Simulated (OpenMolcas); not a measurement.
**TiH6O3F3 (SMILES [OH2]->[Ti](<-[OH2])(<-[OH2])([F])([F])[F]): a chain of runs**

Wanted: a series of 10 runs (ROHF/ANO-RCC-MB, CASSCF(1,5)/ANO-RCC-VDZ, CASPT2(1,5)/ANO-RCC-VDZ, SC-NEVPT2(1,5)/ANO-RCC-VDZ, MC-PDFT[trevPBE](1,5)/ANO-RCC-VDZ, CASPT2[IPEA 0.15](1,5)/ANO-RCC-VDZ, CASPT2[IPEA 0.1](1,5)/ANO-RCC-VDZ) of TiH6O3F3. 

Program for the calculation: OpenMolcas 26.06.

**1. The system as given**

TiH6O3F3: 13 atoms, total charge 0, spin state doublet. SMILES: `[OH2]->[Ti](<-[OH2])(<-[OH2])([F])([F])[F]`. The shape comes from GFN2-xTB, which is rough for such elements, and wasn't checked as a minimum. This is one conformer, not always the lowest.

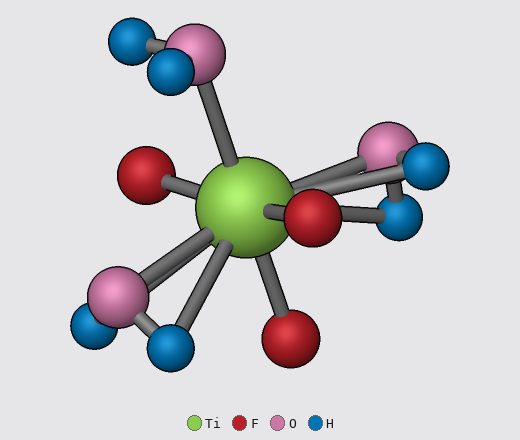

Viewed from a chosen angle; titanium green, fluorine red, oxygen pink, hydrogen blue.

**2. A single-point energy at ROHF/ANO-RCC-MB (DKH2) (run 1)**

Contents of input.xyz:

```xyz
13

Ti     0.169420     0.128830    -0.114870
F      0.061180     0.148600     1.647680
F     -0.215730    -0.253360    -1.785730
F      2.023770     0.127270    -0.207160
O     -2.003620     0.118170     0.043850
H     -2.195760    -0.563260     0.702770
H     -2.226840    -0.234600    -0.829260
O      0.422770     2.208380    -0.105410
H      1.351180     2.173220    -0.405440
H      0.452550     2.186500     0.867640
O      0.333530    -2.033620     0.109440
H      1.002680    -1.907770     0.804420
H      0.824860    -2.098350    -0.727940
```

Contents of step1.input:

```
* F3H6O3Ti Hartree-Fock
>>> EXPORT MOLCAS_PRINT=2

&GATEWAY
  COORD = input.xyz
  BASIS = ANO-RCC-MB
  GROUP = NoSym

&SEWARD

&SCF
  UHF
  SPIN = 2
  PRORBITALS = 0

&RASSCF
  FILEORB = $Project.UnaOrb
  SPIN = 2
  NACTEL = 1 0 0
  INACTIVE = 39
  RAS2 = 1
  OUTORBITALS = Canonical
  ORBLISTING = Few
```

Command:

```bash
export MOLCAS_MEM=1860
pymolcas step1.input > step1.log
```

What it wrote (excerpt; [...] marks lines left out):

```text
--- Start Module: gateway ---
[...]
--- Stop Module: gateway /rc=_RC_ALL_IS_WELL_ ---
[...]
      Basis functions           54
[...]
--- Start Module: scf ---
[...]
       Convergence after  23 Iterations
[...]
::    Total SCF energy                              -1379.6066617379
[...]
      Total spin, S                                     0.5008842078
[...]
--- Stop Module: scf /rc=_RC_ALL_IS_WELL_ ---
[...]
--- Start Module: rasscf ---
[...]
      Number of active orbitals                  1
[...]
      Spin quantum number                      0.5
[...]
      Active orbitals                            1
[...]
      Number of CSFs                             1
[...]
      Number of root(s) required                 1
[...]
      Convergence after  4 iterations
[...]
      printout of CI-coefficients larger than  0.05 for root  1
      energy=   -1379.606093
      conf/sym  1     Coeff  Weight
             1  u   1.00000 1.00000
      Natural orbitals and occupation numbers for root  1
      sym 1:   1.000000
      ************************************************************************************************************************
      *                                                    Final results                                                     *
[...]
::    RASSCF root number  1 Total energy:  -1379.60609265
[...]
      Total electronic charge=   79.000000
      Total            charge=   -0.000000
[...]
      Dipole Moment (debye):
      Origin of the operator (angstrom)=    0.1440    0.0682   -0.0685
                   X= -1.2807E+00               Y= -1.0416E+00               Z=  7.1576E-01           Total=  1.7993E+00
      Quadrupole Moment (debye*angstrom):
[...]
--- Stop Module: rasscf /rc=_RC_ALL_IS_WELL_ ---
[...]
```

Run time: 13 s. Hardware: 1 thread of Arm Neoverse V2, shared host; peak memory 0.41 GiB.

**3. The vertical excitations at CASSCF(1,5)/ANO-RCC-VDZ (DKH2, RICD fitting, 5 states averaged) (run 2)**

input.xyz is that of step 2.

Contents of step2.input:

```
* F3H6O3Ti CASSCF
&GATEWAY
Coord=input.xyz
Basis=ANO-RCC-MB
Group=NoSym
&SEWARD
&RASSCF
FileOrb=$CurrDir/step1.RasOrb
Spin=2
Nactel=1 0 0
Inactive=39
Ras2=5
CIRoot=5 5 1
OrbListing=Nothing
>>> COPY $Project.RunFile RUNFIL1
>>> COPY $Project.RasOrb INPORB
&GATEWAY
Coord=input.xyz
Basis=ANO-RCC-VDZ
Group=NoSym
RICD
&SEWARD
>>> COPY $Project.RunFile RUNFIL2
&EXPBAS
&RASSCF
FileOrb=$Project.ExpOrb
Spin=2
Nactel=1 0 0
Inactive=39
Ras2=5
CIRoot=5 5 1
OrbListing=Few
OrbAppear=Compact
```

Command:

```bash
export MOLCAS_MEM=1860
pymolcas step2.input > step2.log
```

What it wrote (excerpt; [...] marks lines left out):

```text
--- Start Module: gateway ---
[...]
      Basis functions           54
[...]
      Number of active orbitals                  5
[...]
      Spin quantum number                      0.5
[...]
      Active orbitals                            5
[...]
      Number of CSFs                             5
[...]
      Number of root(s) required                 5
[...]
      Convergence after 13 iterations
[...]
      printout of CI-coefficients larger than  0.05 for root  1
      energy=   -1379.605184
      conf/sym  11111     Coeff  Weight
             1  u0000   0.99996 0.99992
[...]
      Natural orbitals and occupation numbers for root  1
      sym 1:   1.000000   0.000000  -0.000000   0.000000  -0.000000
      Natural orbitals and occupation numbers for root  2
      sym 1:  -0.000000   1.000000   0.000000  -0.000000   0.000000
      Natural orbitals and occupation numbers for root  3
      sym 1:   0.000000  -0.000000   0.000000   1.000000   0.000000
[...]
::    RASSCF root number  1 Total energy:  -1379.60518443
::    RASSCF root number  2 Total energy:  -1379.57386342
[...]
      Basis functions           93
[...]
--- Start Module: expbas ---
[...]
      Convergence after 13 iterations
[...]
      Natural orbitals and occupation numbers for root  2
      sym 1:  -0.000000   0.000000   0.000000   1.000000  -0.000000
      Natural orbitals and occupation numbers for root  3
      sym 1:  -0.000000  -0.000000   0.000000   0.000000   1.000000
      Natural orbitals and occupation numbers for root  4
      sym 1:   0.000000  -0.000000   1.000000  -0.000000  -0.000000
      Natural orbitals and occupation numbers for root  5
      sym 1:   0.000000   1.000000  -0.000000   0.000000  -0.000000
      ************************************************************************************************************************
      *                                                    Final results                                                     *
[...]
::    RASSCF root number  2 Total energy:  -1379.86797147
::    RASSCF root number  3 Total energy:  -1379.85174966
::    RASSCF root number  4 Total energy:  -1379.82359918
::    RASSCF root number  5 Total energy:  -1379.76135356
[...]
      Dipole Moment (debye):
      Origin of the operator (angstrom)=    0.1440    0.0682   -0.0685
                   X= -1.3552E+00               Y= -1.0254E+00               Z=  7.8486E-01           Total=  1.8719E+00
      Quadrupole Moment (debye*angstrom):
[...]
```

Run time: 23 s. Hardware: 1 thread of Arm Neoverse V2, shared host; peak memory 0.41 GiB.

The roots found:

```
excited state  energy (eV)
            1        0.560
            2        1.001
            3        1.767
            4        3.461
```

Runs 3 to 5 aren't shown in full; the table further down has their settings and results.

**4. The excited states at MC-PDFT[trevPBE](1,5)/ANO-RCC-VDZ (DKH2, RICD fitting, 5 states averaged) (run 6)**

input.xyz is that of step 3.

Contents of step6.inp:

```
&GATEWAY
Coord = input.xyz
Basis = ANO-RCC-VDZ
Group = NoSym
RICD
&SEWARD
&RASSCF
FileOrb = $CurrDir/step2.RasOrb
Spin = 2
Nactel = 1 0 0
Inactive = 39
Ras2 = 5
CIRoot = 5 5 1
OrbListing = Few
OrbAppear = Compact
&MCPDFT
KSDFT = T:revPBE
```

Command:

```bash
export MOLCAS_MEM=1860
pymolcas step6.inp > step6.log
```

What it wrote (excerpt; [...] marks lines left out):

```text
--- Start Module: gateway ---
[...]
--- Stop Module: gateway /rc=_RC_ALL_IS_WELL_ ---
[...]
      Basis functions           93
[...]
--- Start Module: rasscf ---
[...]
      Number of active orbitals                  5
[...]
      Spin quantum number                      0.5
[...]
      Active orbitals                            5
[...]
      Number of CSFs                             5
[...]
      Number of root(s) required                 5
[...]
      Convergence after  4 iterations
[...]
      printout of CI-coefficients larger than  0.05 for root  1
      energy=   -1379.888544
      conf/sym  11111     Coeff  Weight
             1  u0000   0.94598 0.89488
             2  0u000   0.28274 0.07994
             3  00u00  -0.14627 0.02140
[...]
      Natural orbitals and occupation numbers for root  1
      sym 1:   1.000000   0.000000   0.000000  -0.000000  -0.000000
      Natural orbitals and occupation numbers for root  2
      sym 1:   0.000000   0.000000   1.000000  -0.000000   0.000000
      Natural orbitals and occupation numbers for root  3
      sym 1:  -0.000000  -0.000000  -0.000000  -0.000000   1.000000
      Natural orbitals and occupation numbers for root  4
      sym 1:   0.000000  -0.000000   1.000000   0.000000   0.000000
      Natural orbitals and occupation numbers for root  5
      sym 1:  -0.000000   1.000000   0.000000  -0.000000   0.000000
      ************************************************************************************************************************
      *                                                    Final results                                                     *
[...]
::    RASSCF root number  1 Total energy:  -1379.88854448
::    RASSCF root number  2 Total energy:  -1379.86797147
[...]
      Total electronic charge=   79.000000
      Total            charge=   -0.000000
[...]
      Dipole Moment (debye):
      Origin of the operator (angstrom)=    0.1440    0.0682   -0.0685
                   X= -1.3552E+00               Y= -1.0255E+00               Z=  7.8486E-01           Total=  1.8719E+00
      Quadrupole Moment (debye*angstrom):
[...]
--- Stop Module: rasscf /rc=_RC_ALL_IS_WELL_ ---
[...]
--- Start Module: mcpdft ---
[...]
::    MCPDFT root number  2 Total energy:  -1383.03045330
::    MCPDFT root number  3 Total energy:  -1383.01251360
::    MCPDFT root number  4 Total energy:  -1382.98567642
::    MCPDFT root number  5 Total energy:  -1382.91978822
[...]
```

It took 19 s on 1 thread of Arm Neoverse V2, shared host; peak memory 0.16 GiB.

The roots found:

```
excited state  energy (eV)
            1        0.652
            2        1.140
            3        1.870
            4        3.663
```

Runs 7 to 9 aren't shown in full; the table further down has their settings and results.

(Part 1 of 2 ends here.)
